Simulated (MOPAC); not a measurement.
# Run report: CH6FGeN, geometry relaxation (part 1 of 4)

- system: CH6FGeN
- method: AM1, closed shell (MOPAC 23.2.5)

The atoms were displaced at random from an optimised geometry.

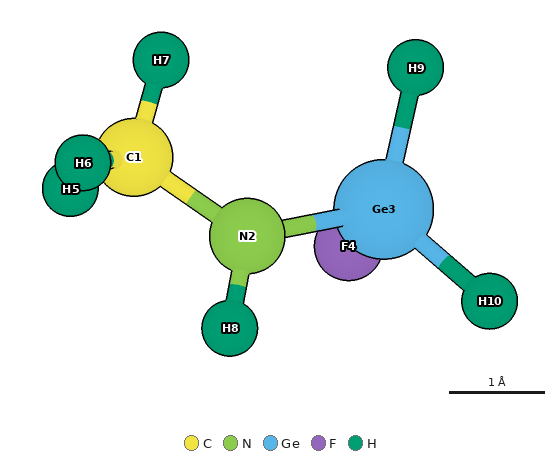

The starting structure (ball-and-stick view, seen at a tilt; atoms are numbered from 1 in the order of the input). Sticks mark near contacts.

### Summary

```json
{"quantity": "outcome", "value": "converged"}
{"quantity": "total energy", "value": "−36.237786 hartree"}
{"quantity": "dispersion energy", "value": "0.000000 hartree"}
{"quantity": "heat of formation", "value": "−67.16 kcal/mol"}
{"quantity": "basis functions", "value": "22"}
{"quantity": "largest force", "value": "0.001 eV/Å"}
{"quantity": "HOMO", "value": "−9.43 eV"}
{"quantity": "LUMO", "value": "0.91 eV"}
{"quantity": "dipole moment", "value": "1.40 D"}
{"quantity": "hardware", "value": "1 thread of Intel Xeon (Granite Rapids), 192 GiB of memory available, shared host"}
{"quantity": "peak memory", "value": "0.088 GiB"}
```

MOPAC's energies along a path are heats of formation.

### Input file (run.mop)
```
AM1 CYCLES=300 DISP GNORM=0.05 GRADIENTS SINGLET PRECISE THREADS=1 AUX(PRECISION=6)
job CH6FGeN
C[NH][GeH2][F]
C      0.127126 +1     1.074358 +1    -0.948687 +1
N     -0.607987 +1     0.348179 +1     0.075008 +1
Ge     0.127905 +1    -0.999907 +1     1.025128 +1
F      0.408424 +1    -2.402589 +1     0.007871 +1
H      0.112762 +1     0.536335 +1    -1.907251 +1
H     -0.313234 +1     2.043451 +1    -1.096476 +1
H      1.146506 +1     1.207817 +1    -0.628584 +1
H     -1.595737 +1     0.241932 +1    -0.124343 +1
H      1.519447 +1    -0.580307 +1     1.504532 +1
H     -0.858358 +1    -1.488702 +1     2.077258 +1
```

Command:
```bash
mopac run.mop
```

### What the program printed
```
MOPAC v23.2.5
AM1 CALCULATION RESULTS

 *  AM1        - The AM1 Hamiltonian to be used
 *  SINGLET    - SPIN STATE DEFINED AS A SINGLET
 *  PRECISE    - TIGHTER CRITERIA TO BE USED
 *  THREADS=1  - MULTI-THREADING NOT USED
 *  CYCLES=    - DO A MAXIMUM OF 300 STEPS
 *  GNORM      - EXIT WHEN GRADIENT NORM DROPS BELOW 0.050
 *  AUX        - OUTPUT AUXILIARY INFORMATION
 *  GRADIENTS  - ALL GRADIENTS TO BE PRINTED
 *  DISP       - PRINT DISPERSION AND HYDROGEN BOND ENERGIES
AM1 CYCLES=300 DISP GNORM=0.05 GRADIENTS SINGLET PRECISE THREADS=1 AUX(PRECISION=6)
 job CH6FGeN
 C[NH][GeH2][F]
   ATOM   CHEMICAL          X               Y               Z
  NUMBER   SYMBOL      (ANGSTROMS)     (ANGSTROMS)     (ANGSTROMS)

     1       C          0.12712600  *   1.07435800  *  -0.94868700  *
     2       N         -0.60798700  *   0.34817900  *   0.07500800  *
     3      Ge          0.12790500  *  -0.99990700  *   1.02512800  *
     4       F          0.40842400  *  -2.40258900  *   0.00787100  *
     5       H          0.11276200  *   0.53633500  *  -1.90725100  *
     6       H         -0.31323400  *   2.04345100  *  -1.09647600  *
     7       H          1.14650600  *   1.20781700  *  -0.62858400  *
     8       H         -1.59573700  *   0.24193200  *  -0.12434300  *
     9       H          1.51944700  *  -0.58030700  *   1.50453200  *
    10       H         -0.85835800  *  -1.48870200  *   2.07725800  *

          CARTESIAN COORDINATES

    NO.       ATOM           X           Y           Z

     1         C          0.1271      1.0744     -0.9487
     2         N         -0.6080      0.3482      0.0750
     3        Ge          0.1279     -0.9999      1.0251
     4         F          0.4084     -2.4026      0.0079
     5         H          0.1128      0.5363     -1.9073
     6         H         -0.3132      2.0435     -1.0965
     7         H          1.1465      1.2078     -0.6286
     8         H         -1.5957      0.2419     -0.1243
     9         H          1.5194     -0.5803      1.5045
    10         H         -0.8584     -1.4887      2.0773

           Empirical Formula: C H6 N Ge F  =    10 atoms

      MOLECULAR POINT GROUP   :   C1

 SINGLET STATE CALCULATION

      RHF CALCULATION, NO. OF DOUBLY OCCUPIED LEVELS = 13

          Geometry optimization using EF

          DIAGONAL MATRIX USED AS START HESSIAN
```

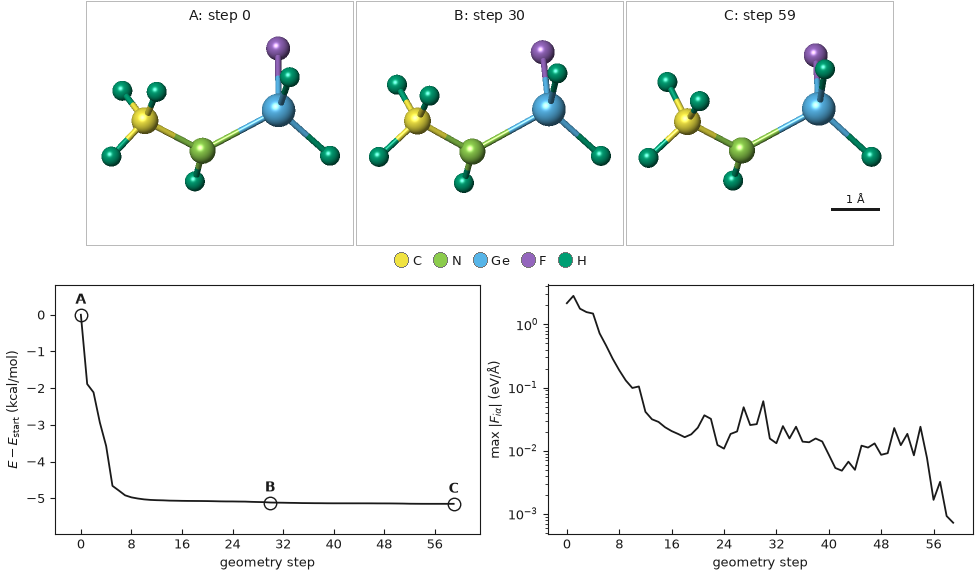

Frames of the relaxation (ball-and-stick view, seen at a tilt) above the curves, on which the letters mark them (steps are counted from 0).

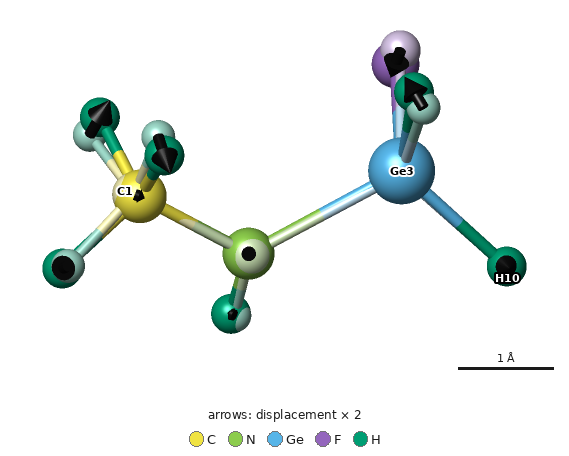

Start (faint) and end (solid) with the displacements as black arrows, magnified 2 times (ball-and-stick view, seen at a tilt). The two geometries are laid on each other by the best rigid fit. The largest moves after the best rigid fit, 0.26 Å, are those of H5 and H7. By element the largest moves are H 0.26 Å, F 0.19 Å, N 0.06 Å, C 0.06 Å, Ge 0.03 Å. Among the contacts that change: C1–H6 1.075 → 1.125 Å, C1–H7 1.077 → 1.125 Å, C1–N2 1.455 → 1.411 Å, Ge3–F4 1.755 → 1.715 Å. Among the angles that change: N2–Ge3–F4 110.9° → 105.7°, Ge3–N2–H8 115.0° → 118.6°, C1–N2–Ge3 122.5° → 120.4°. After 59 geometry steps the energy has fallen by 5.15 kcal/mol. The largest force component goes from 2.2 to 0.00072 eV/Å. (Atoms are counted from 1 in the order of the input.)

```
 CYCLE:     1 TIME:   0.008 TIME LEFT:  2.00D  GRAD.:   120.340 HEAT: -62.00625
 CYCLE:     2 TIME:   0.000 TIME LEFT:  2.00D  GRAD.:   117.663 HEAT: -63.89347
 CYCLE:     3 TIME:   0.000 TIME LEFT:  2.00D  GRAD.:    91.467 HEAT: -64.12001
 CYCLE:     4 TIME:   0.000 TIME LEFT:  2.00D  GRAD.:    74.000 HEAT: -64.93879
 CYCLE:     5 TIME:   0.008 TIME LEFT:  2.00D  GRAD.:    58.081 HEAT: -65.58229
 CYCLE:     6 TIME:   0.000 TIME LEFT:  2.00D  GRAD.:    28.865 HEAT: -66.66730
 CYCLE:     7 TIME:   0.000 TIME LEFT:  2.00D  GRAD.:    19.560 HEAT: -66.79421
 CYCLE:     8 TIME:   0.000 TIME LEFT:  2.00D  GRAD.:    13.234 HEAT: -66.92543
 CYCLE:     9 TIME:   0.000 TIME LEFT:  2.00D  GRAD.:     8.236 HEAT: -66.98080
 CYCLE:    10 TIME:   0.000 TIME LEFT:  2.00D  GRAD.:     6.389 HEAT: -67.01236
 CYCLE:    11 TIME:   0.000 TIME LEFT:  2.00D  GRAD.:     4.762 HEAT: -67.03569
 CYCLE:    12 TIME:   0.008 TIME LEFT:  2.00D  GRAD.:     3.897 HEAT: -67.05013
 CYCLE:    13 TIME:   0.000 TIME LEFT:  2.00D  GRAD.:     1.782 HEAT: -67.05765
 CYCLE:    14 TIME:   0.000 TIME LEFT:  2.00D  GRAD.:     1.575 HEAT: -67.06188
 CYCLE:    15 TIME:   0.000 TIME LEFT:  2.00D  GRAD.:     1.373 HEAT: -67.06953
 CYCLE:    16 TIME:   0.000 TIME LEFT:  2.00D  GRAD.:     1.200 HEAT: -67.07222
 CYCLE:    17 TIME:   0.000 TIME LEFT:  2.00D  GRAD.:     1.058 HEAT: -67.07584
 CYCLE:    18 TIME:   0.000 TIME LEFT:  2.00D  GRAD.:     0.969 HEAT: -67.07786
 CYCLE:    19 TIME:   0.000 TIME LEFT:  2.00D  GRAD.:     0.800 HEAT: -67.07918
 CYCLE:    20 TIME:   0.008 TIME LEFT:  2.00D  GRAD.:     0.857 HEAT: -67.08027
 CYCLE:    21 TIME:   0.000 TIME LEFT:  2.00D  GRAD.:     1.179 HEAT: -67.08228
 CYCLE:    22 TIME:   0.000 TIME LEFT:  2.00D  GRAD.:     1.553 HEAT: -67.08549
 CYCLE:    23 TIME:   0.000 TIME LEFT:  2.00D  GRAD.:     1.494 HEAT: -67.08957
 CYCLE:    24 TIME:   0.000 TIME LEFT:  2.00D  GRAD.:     0.686 HEAT: -67.09181
 CYCLE:    25 TIME:   0.000 TIME LEFT:  2.00D  GRAD.:     0.611 HEAT: -67.09234
 CYCLE:    26 TIME:   0.000 TIME LEFT:  2.00D  GRAD.:     0.946 HEAT: -67.09492
 CYCLE:    27 TIME:   0.000 TIME LEFT:  2.00D  GRAD.:     0.925 HEAT: -67.09644
 CYCLE:    28 TIME:   0.008 TIME LEFT:  2.00D  GRAD.:     2.370 HEAT: -67.10296
 CYCLE:    29 TIME:   0.000 TIME LEFT:  2.00D  GRAD.:     1.403 HEAT: -67.10742
 CYCLE:    30 TIME:   0.000 TIME LEFT:  2.00D  GRAD.:     1.214 HEAT: -67.11130
 CYCLE:    31 TIME:   0.000 TIME LEFT:  2.00D  GRAD.:     2.663 HEAT: -67.12127
 CYCLE:    32 TIME:   0.000 TIME LEFT:  2.00D  GRAD.:     1.092 HEAT: -67.12443
 CYCLE:    33 TIME:   0.000 TIME LEFT:  2.00D  GRAD.:     0.831 HEAT: -67.12680
 CYCLE:    34 TIME:   0.000 TIME LEFT:  2.00D  GRAD.:     1.296 HEAT: -67.13044
 CYCLE:    35 TIME:   0.008 TIME LEFT:  2.00D  GRAD.:     1.063 HEAT: -67.13247
 CYCLE:    36 TIME:   0.000 TIME LEFT:  2.00D  GRAD.:     0.998 HEAT: -67.13643
 CYCLE:    37 TIME:   0.000 TIME LEFT:  2.00D  GRAD.:     0.781 HEAT: -67.13765
 CYCLE:    38 TIME:   0.000 TIME LEFT:  2.00D  GRAD.:     0.723 HEAT: -67.13959
 CYCLE:    39 TIME:   0.000 TIME LEFT:  2.00D  GRAD.:     0.655 HEAT: -67.14029
 CYCLE:    40 TIME:   0.000 TIME LEFT:  2.00D  GRAD.:     0.601 HEAT: -67.14209
 CYCLE:    41 TIME:   0.000 TIME LEFT:  2.00D  GRAD.:     0.425 HEAT: -67.14282
 CYCLE:    42 TIME:   0.000 TIME LEFT:  2.00D  GRAD.:     0.235 HEAT: -67.14295
 CYCLE:    43 TIME:   0.008 TIME LEFT:  2.00D  GRAD.:     0.255 HEAT: -67.14312
 CYCLE:    44 TIME:   0.000 TIME LEFT:  2.00D  GRAD.:     0.345 HEAT: -67.14327
 CYCLE:    45 TIME:   0.000 TIME LEFT:  2.00D  GRAD.:     0.284 HEAT: -67.14337
 CYCLE:    46 TIME:   0.000 TIME LEFT:  2.00D  GRAD.:     0.637 HEAT: -67.14374
 CYCLE:    47 TIME:   0.000 TIME LEFT:  2.00D  GRAD.:     0.587 HEAT: -67.14408
 CYCLE:    48 TIME:   0.000 TIME LEFT:  2.00D  GRAD.:     0.687 HEAT: -67.14537
 CYCLE:    49 TIME:   0.000 TIME LEFT:  2.00D  GRAD.:     0.464 HEAT: -67.14589
 CYCLE:    50 TIME:   0.008 TIME LEFT:  2.00D  GRAD.:     0.464 HEAT: -67.14636
 CYCLE:    51 TIME:   0.000 TIME LEFT:  2.00D  GRAD.:     1.287 HEAT: -67.14822
 CYCLE:    52 TIME:   0.000 TIME LEFT:  2.00D  GRAD.:     0.731 HEAT: -67.15021
 CYCLE:    53 TIME:   0.000 TIME LEFT:  2.00D  GRAD.:     1.020 HEAT: -67.15410
 CYCLE:    54 TIME:   0.000 TIME LEFT:  2.00D  GRAD.:     0.472 HEAT: -67.15544
 CYCLE:    55 TIME:   0.000 TIME LEFT:  2.00D  GRAD.:     0.903 HEAT: -67.15656
 CYCLE:    56 TIME:   0.000 TIME LEFT:  2.00D  GRAD.:     0.345 HEAT: -67.15692
 CYCLE:    57 TIME:   0.000 TIME LEFT:  2.00D  GRAD.:     0.087 HEAT: -67.15704
 CYCLE:    58 TIME:   0.008 TIME LEFT:  2.00D  GRAD.:     0.139 HEAT: -67.15708
 CYCLE:    59 TIME:   0.000 TIME LEFT:  2.00D  GRAD.:     0.057 HEAT: -67.15709
 CYCLE:    60 TIME:   0.000 TIME LEFT:  2.00D  GRAD.:     0.031 HEAT: -67.15709

     GRADIENT =  0.03110 IS LESS THAN CUTOFF =  0.05000

 -------------------------------------------------------------------------------
 AM1 CYCLES=300 DISP GNORM=0.05 GRADIENTS SINGLET PRECISE THREADS=1 AUX(PRECISION=6)
 job CH6FGeN
 C[NH][GeH2][F]

     GEOMETRY OPTIMISED USING EIGENVECTOR FOLLOWING (EF).
     SCF FIELD WAS ACHIEVED

                              AM1 CALCULATION

          FINAL HEAT OF FORMATION =        -67.15709 KCAL/MOL =    -280.98528 KJ/MOL

          TOTAL ENERGY            =     -22739.55378 KCAL/MOL = ELECTRONIC ENERGY + CORE-CORE REPULSION
          ENERGY OF ATOMS         =      22672.39668 KCAL/MOL
                              SUM =        -67.15709 KCAL/MOL
          DISPERSION ENERGY       =          0.00000 KCAL/MOL
                              SUM =        -67.15709 KCAL/MOL = FINAL HEAT OF FORMATION

          TOTAL ENERGY            =       -986.08038 EV
          ELECTRONIC ENERGY       =      -2589.76142 EV
          CORE-CORE REPULSION     =       1603.68104 EV
          COSMO AREA              =        116.94 SQUARE ANGSTROMS
          COSMO VOLUME            =        105.80 CUBIC ANGSTROMS

          GRADIENT NORM           =          0.03110          =       0.00984 PER ATOM
          IONIZATION POTENTIAL    =          9.432106 EV
          HOMO LUMO ENERGIES (EV) =         -9.432  0.912
          NO. OF FILLED LEVELS    =         13
          MOLECULAR WEIGHT        =        123.6535         POINT GROUP:  C1

          MOLECULAR DIMENSIONS (Angstroms)

            Atom       Atom       Distance
            H    10    H     6     4.79775
            H     8    H     9     3.35374
            H    10    F     4     2.34257

          SCF CALCULATIONS        =         63

          WALL-CLOCK TIME         =      0.070 SECONDS
          COMPUTATION TIME        =      0.067 SECONDS

       FINAL  POINT  AND  DERIVATIVES

   PARAMETER     ATOM    TYPE            VALUE        GRADIENT
      1          1  C    CARTESIAN X     0.124379      0.004405  KCAL/ANGSTROM
      2          1  C    CARTESIAN Y     1.060744     -0.005840  KCAL/ANGSTROM
      3          1  C    CARTESIAN Z    -0.895341     -0.000647  KCAL/ANGSTROM
      4          2  N    CARTESIAN X    -0.632368     -0.000860  KCAL/ANGSTROM
      5          2  N    CARTESIAN Y     0.303320      0.001065  KCAL/ANGSTROM
      6          2  N    CARTESIAN Z     0.024343     -0.004738  KCAL/ANGSTROM
      7          3 Ge    CARTESIAN X     0.168023      0.005672  KCAL/ANGSTROM
      8          3 Ge    CARTESIAN Y    -1.004459     -0.009015  KCAL/ANGSTROM
      9          3 Ge    CARTESIAN Z     1.026990     -0.003333  KCAL/ANGSTROM
     10          4  F    CARTESIAN X     0.296900     -0.007284  KCAL/ANGSTROM
     11          4  F    CARTESIAN Y    -2.367398      0.000159  KCAL/ANGSTROM
     12          4  F    CARTESIAN Z    -0.005515      0.000751  KCAL/ANGSTROM
     13          5  H    CARTESIAN X     0.391274     -0.004483  KCAL/ANGSTROM
     14          5  H    CARTESIAN Y     0.483448      0.003289  KCAL/ANGSTROM
     15          5  H    CARTESIAN Z    -1.827749      0.011728  KCAL/ANGSTROM
     16          6  H    CARTESIAN X    -0.443998      0.000844  KCAL/ANGSTROM
     17          6  H    CARTESIAN Y     1.976614     -0.001554  KCAL/ANGSTROM
     18          6  H    CARTESIAN Z    -1.217817      0.001360  KCAL/ANGSTROM
     19          7  H    CARTESIAN X     1.082711     -0.010466  KCAL/ANGSTROM
     20          7  H    CARTESIAN Y     1.398269     -0.002430  KCAL/ANGSTROM
     21          7  H    CARTESIAN Z    -0.411832     -0.002020  KCAL/ANGSTROM
     22          8  H    CARTESIAN X    -1.584817      0.016608  KCAL/ANGSTROM
     23          8  H    CARTESIAN Y     0.206570      0.003059  KCAL/ANGSTROM
     24          8  H    CARTESIAN Z    -0.202826      0.001016  KCAL/ANGSTROM
     25          9  H    CARTESIAN X     1.606768     -0.002102  KCAL/ANGSTROM
     26          9  H    CARTESIAN Y    -0.586183      0.010625  KCAL/ANGSTROM
     27          9  H    CARTESIAN Z     1.378270     -0.001807  KCAL/ANGSTROM
     28         10  H    CARTESIAN X    -0.796454     -0.002333  KCAL/ANGSTROM
     29         10  H    CARTESIAN Y    -1.418122      0.000642  KCAL/ANGSTROM
     30         10  H    CARTESIAN Z     2.154121     -0.002311  KCAL/ANGSTROM

   ATOM   CHEMICAL          X               Y               Z
  NUMBER   SYMBOL      (ANGSTROMS)     (ANGSTROMS)     (ANGSTROMS)

     1       C          0.12437896  *   1.06074433  *  -0.89534101  *
     2       N         -0.63236786  *   0.30332025  *   0.02434304  *
     3      Ge          0.16802337  *  -1.00445935  *   1.02699031  *
     4       F          0.29689984  *  -2.36739781  *  -0.00551530  *
     5       H          0.39127423  *   0.48344805  *  -1.82774904  *
     6       H         -0.44399771  *   1.97661388  *  -1.21781725  *
     7       H          1.08271139  *   1.39826858  *  -0.41183195  *
     8       H         -1.58481669  *   0.20656979  *  -0.20282646  *
     9       H          1.60676819  *  -0.58618253  *   1.37827040  *
    10       H         -0.79645411  *  -1.41812175  *   2.15412072  *

                             CARTESIAN COORDINATES

   1    C        0.124378956     1.060744334    -0.895341005
   2    N       -0.632367861     0.303320255     0.024343041
   3   Ge        0.168023367    -1.004459354     1.026990315
   4    F        0.296899841    -2.367397813    -0.005515297
   5    H        0.391274225     0.483448049    -1.827749041
   6    H       -0.443997709     1.976613880    -1.217817246
   7    H        1.082711386     1.398268585    -0.411831946
   8    H       -1.584816694     0.206569793    -0.202826458
   9    H        1.606768192    -0.586182534     1.378270396
  10    H       -0.796454112    -1.418121750     2.154120718

           Empirical Formula: C H6 N Ge F  =    10 atoms

      MOLECULAR POINT GROUP   :   C1

                  EIGENVALUES
 -46.22117 -35.14915 -24.98357 -16.87759 -15.58697 -14.88770 -14.76519 -14.20430
 -14.01195 -12.98569 -11.91272 -11.38717  -9.43211   0.91158   0.99435   1.34198
   2.24039   4.11129   4.47013   4.73160   5.33664   6.50972

              NET ATOMIC CHARGES AND DIPOLE CONTRIBUTIONS

  ATOM NO.   TYPE          CHARGE      No. of ELECS.   s-Pop       p-Pop
    1          C          -0.069110        4.0691     1.21671     2.85240
    2          N          -0.672193        5.6722     1.54830     4.12389
    3         Ge           1.283065        2.7169     0.80721     1.90973
    4          F          -0.486727        7.4867     1.90796     5.57877
    5          H           0.034601        0.9654     0.96540
    6          H           0.069828        0.9302     0.93017
    7          H           0.064995        0.9350     0.93501
    8          H           0.180763        0.8192     0.81924
    9          H          -0.201296        1.2013     1.20130
   10          H          -0.203926        1.2039     1.20393
 DIPOLE           X         Y         Z       TOTAL
 POINT-CHG.     0.447     1.328     2.101     2.525
 HYBRID        -0.517    -0.225    -1.245     1.367
 SUM           -0.071     1.102     0.856     1.398

          ATOMIC ORBITAL ELECTRON POPULATIONS

     Atom    s        px        py        pz
    1  C   1.21671   0.96280   0.95941   0.93019
    2  N   1.54830   1.11737   1.51759   1.48894
    3 Ge   0.80721   0.72969   0.53795   0.64208
    4  F   1.90796   1.96488   1.76284   1.85105
    5  H   0.96540
    6  H   0.93017
    7  H   0.93501
    8  H   0.81924
    9  H   1.20130
   10  H   1.20393

 *                    *
 * JOB ENDED NORMALLY *
 *                    *

 TOTAL JOB TIME:             0.07 SECONDS

 == MOPAC DONE ==
```

### Trajectory as extended XYZ (Å, eV, eV/Å), 60 frames, from step=0 to step=59
```
10
Properties=species:S:1:pos:R:3:forces:R:3 step=0 energy=-2.68885
C     0.1271    1.0744   -0.9487   -1.7042  -2.1722   1.7294
N    -0.6080    0.3482    0.0750   -0.5985   0.7969  -1.7127
Ge    0.1279   -0.9999    1.0251    0.7781  -1.3576  -0.2193
F     0.4084   -2.4026    0.0079   -0.3025   1.1282   0.5068
H     0.1128    0.5363   -1.9073    0.0285  -0.4823  -0.8613
H    -0.3132    2.0435   -1.0965   -0.8254   1.5970  -0.2191
H     1.1465    1.2078   -0.6286    1.6010   0.1263   0.5416
H    -1.5957    0.2419   -0.1243    1.1147   0.3276   0.0893
H     1.5194   -0.5803    1.5045    0.1334   0.0573   0.0170
H    -0.8584   -1.4887    2.0773   -0.2252  -0.0212   0.1284
10
Properties=species:S:1:pos:R:3:forces:R:3 step=1 energy=-2.77068
C     0.1084    1.0377   -0.9053    0.8502   1.7886  -2.8422
N    -0.6129    0.3713    0.0323   -1.2552  -2.3069   2.5274
Ge    0.1387   -1.0133    1.0203    0.0041   0.3740   0.1307
F     0.3996   -2.3763    0.0213   -0.0798   0.0692  -0.2483
H     0.1139    0.5284   -1.9291    0.0950   0.0625   0.2218
H    -0.3225    2.0756   -1.1021    0.0083  -0.2066   0.0821
H     1.1694    1.2106   -0.6153    0.3551  -0.1427   0.2914
H    -1.5800    0.2513   -0.1217   -0.0071   0.2878  -0.2168
H     1.5216   -0.5791    1.5047    0.1583   0.0511   0.0231
H    -0.8616   -1.4866    2.0809   -0.1289   0.0230   0.0308
10
Properties=species:S:1:pos:R:3:forces:R:3 step=2 energy=-2.78051
C     0.1133    1.0444   -0.9561   -0.1358   0.4497   1.7799
N    -0.6275    0.3454    0.0735    1.6119   0.7510  -1.4400
Ge    0.1413   -1.0232    1.0191   -0.0691   1.0491   1.1267
F     0.3947   -2.3493    0.0251    0.1315  -0.9341  -0.9566
H     0.1202    0.5240   -1.9454    0.0379  -0.0823   0.0027
H    -0.3264    2.1029   -1.1037    0.2381  -0.9239   0.0691
H     1.1943    1.2105   -0.5775   -0.9073  -0.2836  -0.4457
H    -1.5661    0.2671   -0.1349   -0.9304  -0.0272  -0.1341
H     1.5239   -0.5783    1.5141    0.0996   0.0219  -0.0243
H    -0.8681   -1.4852    2.0804   -0.0763  -0.0206   0.0221
```
